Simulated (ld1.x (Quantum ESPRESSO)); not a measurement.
Run report: Sm, pseudopotential generation

- system: samarium (Sm, Z = 62), core [Xe], reference valence 4f6 5d0 6s1.5 6p0.5, valence charge 8.
- method: TM potential, PBE, scalar-relativistic, made with ld1.x (Quantum ESPRESSO) 7.5

**The input**
```
 &input
   title='Sm', zed=62., rel=1, dft='PBE', iswitch=3,
   config='[Xe] 4f6 5d0 6s1.5 6p0.5',
   nld=4, rlderiv=4.30, eminld=-2.0, emaxld=5.0, deld=0.02
 /
 &inputp
   pseudotype=2, tm=.true., lloc=0,
   nlcc=.false.,
   file_pseudopw='Sm.UPF', file_wfcaegen='ae.wfc', file_wfcncgen='nc.wfc', file_beta='beta', file_chi='chi'
 /
4
6P  2  1   0.50   0.00  3.95  3.95  0.0
5D  3  2   0.00   0.00  3.95  3.95  0.0
4F  4  3   6.00   0.00  1.20  1.20  0.0
6S  1  0   1.50   0.00  3.95  3.95  0.0
 &test
   configts(1)='4f6 5d0 6s1.5 6p0.5'
 /
```

Command:
```bash
ld1.x < Sm.in > Sm.out
```

**Output**
```
     Program LD1 v.7.5
     --------------------------- All-electron run ----------------------------

     Sm
     scalar relativistic calculation

     atomic number is 62.00
     dft =PBE   lsd =0 sic =0 latt =0  beta=0.20 tr2=1.0E-14
     Exchange-correlation= PBE
                           (   1   4   3   4   0   0   0)
     mesh =1259 r(mesh) =  99.27220 a.u. xmin = -7.00 dx = 0.01250
     1 Ry =  13.60569312 eV, c = 137.03599908

     n l     nl                  e(Ry)          e(Ha)          e(eV)
     1 0     1S 1( 2.00)     -3430.9830     -1715.4915    -46680.9013
     2 0     2S 1( 2.00)      -560.6925      -280.3462     -7628.6095
     2 1     2P 1( 6.00)      -500.1312      -250.0656     -6804.6322
     3 0     3S 1( 2.00)      -122.8819       -61.4409     -1671.8932
     3 1     3P 1( 6.00)      -103.9531       -51.9765     -1414.3538
     4 0     4S 1( 2.00)       -24.4550       -12.2275      -332.7276
     4 1     4P 1( 6.00)       -18.2360        -9.1180      -248.1132
     3 2     3D 1(10.00)       -78.3408       -39.1704     -1065.8815
     5 0     5S 1( 2.00)        -3.2298        -1.6149       -43.9442
     5 1     5P 1( 6.00)        -1.7566        -0.8783       -23.8994
     4 2     4D 1(10.00)        -9.5141        -4.7570      -129.4457
     4 3     4F 1( 6.00)        -0.2294        -0.1147        -3.1212
     5 2     5D 1( 0.00)        -0.1601        -0.0800        -2.1782
     6 0     6S 1( 1.50)        -0.2907        -0.1453        -3.9549
     6 1     6P 1( 0.50)        -0.1111        -0.0556        -1.5119

     final scf error:  5.0E-15 reached in  29 iterations

     Etot =  -20854.344409 Ry,  -10427.172204 Ha, -283737.810304 eV

     Ekin =   22293.698370 Ry,   11146.849185 Ha,  303321.218601 eV
     Encl =  -50766.880220 Ry,  -25383.440110 Ha, -690718.593085 eV
     Eh   =    8089.301165 Ry,    4044.650582 Ha,  110060.549226 eV
     Exc  =    -470.463723 Ry,    -235.231862 Ha,   -6400.985045 eV

     normalization and overlap integrals

     s(1S/1S) =  1.000000  <r> =   0.0227  <r2> =    0.0007  r(max) =   0.0144
     s(2S/2S) =  1.000000  <r> =   0.0970  <r2> =    0.0111  r(max) =   0.0819
     s(2P/2P) =  1.000000  <r> =   0.0855  <r2> =    0.0089  r(max) =   0.0662
     s(3S/3S) =  1.000000  <r> =   0.2549  <r2> =    0.0742  r(max) =   0.2341
     s(3P/3P) =  1.000000  <r> =   0.2533  <r2> =    0.0743  r(max) =   0.2283
     s(4S/4S) =  1.000000  <r> =   0.5791  <r2> =    0.3785  r(max) =   0.5408
     s(4P/4P) =  1.000000  <r> =   0.6132  <r2> =    0.4277  r(max) =   0.5615
     s(3D/3D) =  1.000000  <r> =   0.2310  <r2> =    0.0627  r(max) =   0.1869
     s(5S/5S) =  1.000000  <r> =   1.4097  <r2> =    2.2368  r(max) =   1.2654
     s(5P/5P) =  1.000000  <r> =   1.6593  <r2> =    3.1330  r(max) =   1.4339
     s(4D/4D) =  1.000000  <r> =   0.6707  <r2> =    0.5221  r(max) =   0.5903
     s(4F/4F) =  1.000000  <r> =   1.0156  <r2> =    1.4518  r(max) =   0.6129
     s(5D/5D) =  1.000000  <r> =   3.2267  <r2> =   13.0425  r(max) =   2.1391
     s(6S/6S) =  1.000000  <r> =   4.2738  <r2> =   20.7487  r(max) =   3.6615
     s(6P/6P) =  1.000000  <r> =   5.9428  <r2> =   40.5666  r(max) =   4.8811

     ------------------------ End of All-electron run ------------------------

     --------------------- Generating NC pseudopotential ---------------------

      Generating local pot.: lloc=0, matching radius rcloc =   3.9500

      Wfc   6P  rcut= 3.947  Using Troullier-Martins method

      Wfc   5D  rcut= 3.947  Using Troullier-Martins method

      Wfc   4F  rcut= 1.189  Using Troullier-Martins method

     ------------------- End of pseudopotential generation -------------------

     --------------------------- All-electron run ----------------------------

     Sm
     scalar relativistic calculation

     atomic number is 62.00
     dft =PBE   lsd =0 sic =0 latt =0  beta=0.20 tr2=1.0E-14
     Exchange-correlation= PBE
                           (   1   4   3   4   0   0   0)
     mesh =1259 r(mesh) =  99.27220 a.u. xmin = -7.00 dx = 0.01250
     1 Ry =  13.60569312 eV, c = 137.03599908

     n l     nl                  e(Ry)          e(Ha)          e(eV)
     1 0     1S 1( 2.00)     -3430.9830     -1715.4915    -46680.9013
     2 0     2S 1( 2.00)      -560.6925      -280.3462     -7628.6095
     2 1     2P 1( 6.00)      -500.1312      -250.0656     -6804.6322
     3 0     3S 1( 2.00)      -122.8819       -61.4409     -1671.8932
     3 1     3P 1( 6.00)      -103.9531       -51.9765     -1414.3538
     4 0     4S 1( 2.00)       -24.4550       -12.2275      -332.7276
     4 1     4P 1( 6.00)       -18.2360        -9.1180      -248.1132
     3 2     3D 1(10.00)       -78.3408       -39.1704     -1065.8815
     5 0     5S 1( 2.00)        -3.2298        -1.6149       -43.9442
     5 1     5P 1( 6.00)        -1.7566        -0.8783       -23.8994
     4 2     4D 1(10.00)        -9.5141        -4.7570      -129.4457
     4 3     4F 1( 6.00)        -0.2294        -0.1147        -3.1212
     5 2     5D 1( 0.00)        -0.1601        -0.0800        -2.1782
     6 0     6S 1( 1.50)        -0.2907        -0.1453        -3.9549
     6 1     6P 1( 0.50)        -0.1111        -0.0556        -1.5119

     final scf error:  5.0E-15 reached in  29 iterations

     Etot =  -20854.344409 Ry,  -10427.172204 Ha, -283737.810304 eV

     Ekin =   22293.698370 Ry,   11146.849185 Ha,  303321.218601 eV
     Encl =  -50766.880220 Ry,  -25383.440110 Ha, -690718.593085 eV
     Eh   =    8089.301165 Ry,    4044.650582 Ha,  110060.549226 eV
     Exc  =    -470.463723 Ry,    -235.231862 Ha,   -6400.985045 eV

     normalization and overlap integrals

     s(1S/1S) =  1.000000  <r> =   0.0227  <r2> =    0.0007  r(max) =   0.0144
     s(2S/2S) =  1.000000  <r> =   0.0970  <r2> =    0.0111  r(max) =   0.0819
     s(2P/2P) =  1.000000  <r> =   0.0855  <r2> =    0.0089  r(max) =   0.0662
     s(3S/3S) =  1.000000  <r> =   0.2549  <r2> =    0.0742  r(max) =   0.2341
     s(3P/3P) =  1.000000  <r> =   0.2533  <r2> =    0.0743  r(max) =   0.2283
     s(4S/4S) =  1.000000  <r> =   0.5791  <r2> =    0.3785  r(max) =   0.5408
     s(4P/4P) =  1.000000  <r> =   0.6132  <r2> =    0.4277  r(max) =   0.5615
     s(3D/3D) =  1.000000  <r> =   0.2310  <r2> =    0.0627  r(max) =   0.1869
     s(5S/5S) =  1.000000  <r> =   1.4097  <r2> =    2.2368  r(max) =   1.2654
     s(5P/5P) =  1.000000  <r> =   1.6593  <r2> =    3.1330  r(max) =   1.4339
     s(4D/4D) =  1.000000  <r> =   0.6707  <r2> =    0.5221  r(max) =   0.5903
     s(4F/4F) =  1.000000  <r> =   1.0156  <r2> =    1.4518  r(max) =   0.6129
     s(5D/5D) =  1.000000  <r> =   3.2267  <r2> =   13.0425  r(max) =   2.1391
     s(6S/6S) =  1.000000  <r> =   4.2738  <r2> =   20.7487  r(max) =   3.6615
     s(6P/6P) =  1.000000  <r> =   5.9428  <r2> =   40.5666  r(max) =   4.8811

     ------------------------ End of All-electron run ------------------------

     Computing logarithmic derivative in   4.28078

       Warning: n=4, l=3 expected 0 nodes, found 1
       Setting wfc to zero for this iteration
       (This warning will only be printed once per wavefunction)

 %%%%%%%%%%%%%%%%%%%%%%%%%%%%%%%%%%%%%%%%%%%%%%%%%%%%%%%%%%%%%%%%%%%%%%%%%%%%%%
     Error in routine run_pseudo (1):
     Errors in PS-KS equation
 %%%%%%%%%%%%%%%%%%%%%%%%%%%%%%%%%%%%%%%%%%%%%%%%%%%%%%%%%%%%%%%%%%%%%%%%%%%%%%

     stopping ...
```

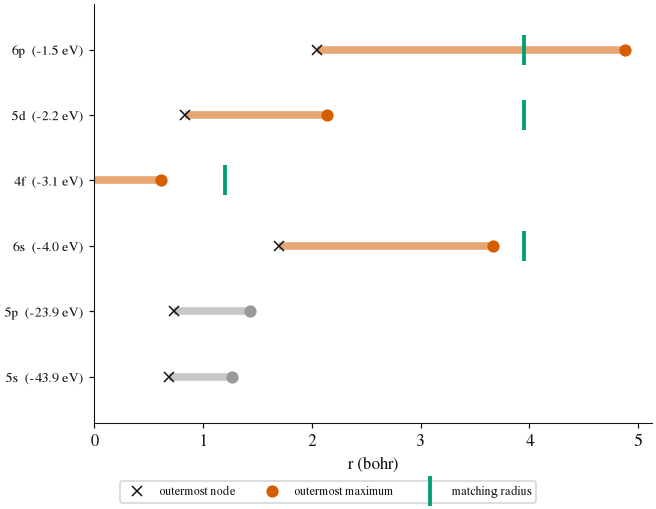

**Figure 1.** Outer shells of the all-electron reference atom: each bar runs from the outermost node (or the nucleus) to the outermost maximum of u(r); the tick is the radius chosen for the pseudo-wave. Shells without a tick have no pseudo-wave of their own. Levels, nodes and maxima are from ld1.x, scalar-relativistic.

- Radii against the shells: 6s: 3.95 bohr, outside the maximum; 4f: 1.20 bohr, outside the maximum; 5d: 3.95 bohr, outside the maximum; 6p: 3.95 bohr, between node and maximum.

**Outcome**

- outcome: ended with an error
- hardware: 1 CPU thread, shared host
- wall time: 0.6 s

**Diagnosis**

The generator stopped with the message “run_pseudo: Errors in PS-KS equation”. In words: the pseudo-atom solver did not find the valence states with the expected number of nodes, which is the usual sign of a ghost state.
